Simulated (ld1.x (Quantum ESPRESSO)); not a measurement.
# A TM potential for terbium, from input to tests

Do these settings give a usable potential? It is generated, then checked for transferability, scattering, ghosts and hardness.

Program: ld1.x (Quantum ESPRESSO) 7.5. Reference atom: PBE, scalar-relativistic, spherical and spin-unpolarised. All values are calculated.

### 1 The atom and the settings

Typed settings, in words:

```
element                 : terbium (Tb, Z = 65)
type                    : norm-conserving Troullier–Martins (Kleinman–Bylander form)
frozen core             : [Xe]
valence charge          : 11
reference configuration : 4f9 5d0 6s1 6p0 (charge +1)
partial waves           : 6s (bound): rc 3.20 bohr; 6p (bound, empty): rc 3.90 bohr; 5d (bound, empty): rc 2.90 bohr; 4f (bound): rc 1.20 bohr
local potential         : all-electron potential smoothed inside 2.85 bohr (lloc = -2)
core correction         : a·sin(br)/r model core inside 1.05 bohr
```

The nodes and maxima of the atom's own shells, from an earlier all-electron run, set the scale for the radii.

All-electron outer shells of the reference configuration (PBE, scalar-relativistic, ld1.x):

```
shell  level (eV)  outermost node (bohr)  outermost maximum (bohr)
   5s      -53.90                   0.64                      1.18
   5p      -31.23                   0.69                      1.35
   4f       -9.38                      –                      0.56
   6s       -8.74                   1.59                      3.28
   5d       -6.96                   0.78                      2.04
   6p       -5.40                   1.92                      4.27
```

### 2 Generation

Tb.in reads:

```
 &input
   title='Tb', zed=65., rel=1, dft='PBE', iswitch=3,
   config='[Xe] 4f9 5d0 6s1 6p0',
   nld=4, rlderiv=4.25, eminld=-3.0, emaxld=5.0, deld=0.02
 /
 &inputp
   pseudotype=2, tm=.true., lloc=-2, rcloc=2.85,
   nlcc=.true., rcore=1.05,
   file_pseudopw='Tb.UPF', file_wfcaegen='ae.wfc', file_wfcncgen='nc.wfc', file_beta='beta', file_chi='chi'
 /
4
6S  1  0   1.00   0.00  3.20  3.20  0.0
6P  2  1   0.00   0.00  3.90  3.90  0.0
5D  3  2   0.00   0.00  2.90  2.90  0.0
4F  4  3   9.00   0.00  1.20  1.20  0.0
 &test
   configts(1)='4f9 5d0 6s1 6p0'
 /
```

Started as:

```bash
$ ld1.x < Tb.in > Tb.out
```

What the program wrote to Tb.out (without the banner and most projector matrices):

```text
     Program LD1 v.7.5
     --------------------------- All-electron run ----------------------------

     Tb
     scalar relativistic calculation

     atomic number is 65.00
     dft =PBE   lsd =0 sic =0 latt =0  beta=0.20 tr2=1.0E-14
     Exchange-correlation= PBE
                           (   1   4   3   4   0   0   0)
     mesh =1263 r(mesh) =  99.54529 a.u. xmin = -7.00 dx = 0.01250
     1 Ry =  13.60569312 eV, c = 137.03599908

     n l     nl                  e(Ry)          e(Ha)          e(eV)
     1 0     1S 1( 2.00)     -3812.2747     -1906.1374    -51868.6402
     2 0     2S 1( 2.00)      -632.3376      -316.1688     -8603.3907
     2 1     2P 1( 6.00)      -561.8954      -280.9477     -7644.9768
     3 0     3S 1( 2.00)      -140.6092       -70.3046     -1913.0856
     3 1     3P 1( 6.00)      -118.8893       -59.4447     -1617.5719
     4 0     4S 1( 2.00)       -28.2206       -14.1103      -383.9615
     4 1     4P 1( 6.00)       -21.0719       -10.5359      -286.6977
     3 2     3D 1(10.00)       -90.6086       -45.3043     -1232.7933
     5 0     5S 1( 2.00)        -3.9616        -1.9808       -53.8999
     5 1     5P 1( 6.00)        -2.2953        -1.1477       -31.2295
     4 2     4D 1(10.00)       -11.2643        -5.6321      -153.2584
     4 3     4F 1( 9.00)        -0.6895        -0.3447        -9.3805
     5 2     5D 1( 0.00)        -0.5113        -0.2557        -6.9569
     6 0     6S 1( 1.00)        -0.6423        -0.3211        -8.7389
     6 1     6P 1( 0.00)        -0.3968        -0.1984        -5.3983

     final scf error:  7.2E-15 reached in  36 iterations

     Etot =  -23417.437082 Ry,  -11708.718541 Ha, -318610.462666 eV

     Ekin =   25206.524137 Ry,   12603.262069 Ha,  342952.232110 eV
     Encl =  -57201.771367 Ry,  -28600.885684 Ha, -778269.747316 eV
     Eh   =    9089.275692 Ry,    4544.637846 Ha,  123665.895782 eV
     Exc  =    -511.465544 Ry,    -255.732772 Ha,   -6958.843241 eV

     normalization and overlap integrals

     s(1S/1S) =  1.000000  <r> =   0.0215  <r2> =    0.0006  r(max) =   0.0136
     s(2S/2S) =  1.000000  <r> =   0.0915  <r2> =    0.0099  r(max) =   0.0772
     s(2P/2P) =  1.000000  <r> =   0.0809  <r2> =    0.0080  r(max) =   0.0632
     s(3S/3S) =  1.000000  <r> =   0.2393  <r2> =    0.0655  r(max) =   0.2205
     s(3P/3P) =  1.000000  <r> =   0.2381  <r2> =    0.0657  r(max) =   0.2150
     s(4S/4S) =  1.000000  <r> =   0.5415  <r2> =    0.3309  r(max) =   0.5031
     s(4P/4P) =  1.000000  <r> =   0.5737  <r2> =    0.3744  r(max) =   0.5289
     s(3D/3D) =  1.000000  <r> =   0.2165  <r2> =    0.0551  r(max) =   0.1761
     s(5S/5S) =  1.000000  <r> =   1.3264  <r2> =    1.9816  r(max) =   1.1772
     s(5P/5P) =  1.000000  <r> =   1.5692  <r2> =    2.8039  r(max) =   1.3507
     s(4D/4D) =  1.000000  <r> =   0.6238  <r2> =    0.4518  r(max) =   0.5491
     s(4F/4F) =  1.000000  <r> =   0.9024  <r2> =    1.1244  r(max) =   0.5561
     s(5D/5D) =  1.000000  <r> =   2.8017  <r2> =    9.4904  r(max) =   2.0403
     s(6S/6S) =  1.000000  <r> =   3.7629  <r2> =   15.9404  r(max) =   3.2809
     s(6P/6P) =  1.000000  <r> =   4.8689  <r2> =   26.6878  r(max) =   4.2657

     ------------------------ End of All-electron run ------------------------

     --------------------- Generating NC pseudopotential ---------------------

      Generating local potential from pseudized AE potential:
      Matching radius rcloc =   2.8500
      Enforcing V''(0)=0 (lloc=-2)

      Local pseudo, rcloc= 2.859 Estimated cut-off energy=     3.88 Ry

      Computing core charge for nlcc:

       r > 1.05 : true rho core
       r < 1.05 : rho core = a sin(br)/r    a=  12.42  b=   2.20

      Integrated core pseudo-charge :  13.20

      Wfc   6S  rcut= 3.240  Using Troullier-Martins method

      Wfc   6P  rcut= 3.860  Using Troullier-Martins method

      Wfc   5D  rcut= 2.932  Using Troullier-Martins method

      Wfc   4F  rcut= 1.192  Using Troullier-Martins method

     ------------------- End of pseudopotential generation -------------------

     [... the all-electron block is printed once more ...]


     Computing logarithmic derivative in   4.23923
     Computing logarithmic derivative in   4.23923
     Computing the partial wave expansion
     R is outside the sphere for l=    0 j= 0.00
     R is outside the sphere for l=    1 j= 0.00
     R is outside the sphere for l=    2 j= 0.00
     R is outside the sphere for l=    3 j= 0.00

     ---------------------- Testing the pseudopotential ----------------------

     Tb
     scalar relativistic calculation

     atomic number is 65.00   valence charge is 11.00
     dft =PBE   lsd =0 sic =0 latt =0  beta=0.20 tr2=1.0E-14
     mesh =1263 r(mesh) =  99.54529 xmin = -7.00 dx = 0.01250

     n l     nl             e AE (Ry)        e PS (Ry)    De AE-PS (Ry)
     4 3     4F   1( 9.00)       -0.68946       -0.68943       -0.00002
     3 2     5D   1( 0.00)       -0.51132       -0.51132        0.00000
     1 0     6S   1( 1.00)       -0.64230       -0.64230        0.00000
     2 1     6P   1( 0.00)       -0.39677       -0.39677       -0.00000

     eps = 8.4E-16  iter =  7

     Etot =  -23417.437082 Ry,  -11708.718541 Ha, -318610.462666 eV
     Etotps =  -109.867001 Ry,     -54.933501 Ha,   -1494.816700 eV

     Ekin =     273.853158 Ry,     136.926579 Ha,    3725.962028 eV
     Encl =    -176.446529 Ry,     -88.223265 Ha,   -2400.677329 eV
     Ehrt =      87.649126 Ry,      43.824563 Ha,    1192.527107 eV
     Ecxc =     -39.841251 Ry,     -19.920625 Ha,    -542.067834 eV
     (Ecc =     -17.752803 Ry,      -8.876401 Ha,    -241.539186 eV)
     Epseu=    -255.081505 Ry,    -127.540752 Ha,   -3470.560672 eV

     ---------------------- End of pseudopotential test ----------------------
```

It took 2.4 s on 1 thread of Neoverse-V1, shared host. This counts the later configuration tests of the new file too.

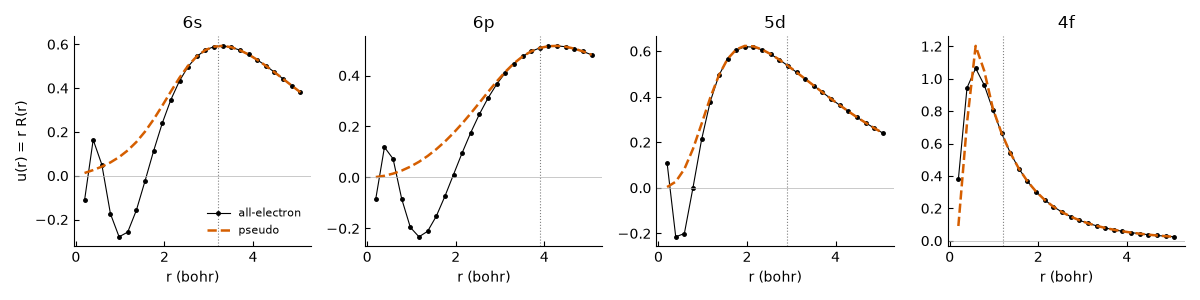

All-electron and pseudo partial waves (6s, 6p, 5d, 4f), with the matching radii dotted. The curves join 26 sampled radii, too few to resolve the innermost nodes.

[end of part 1 of 2]
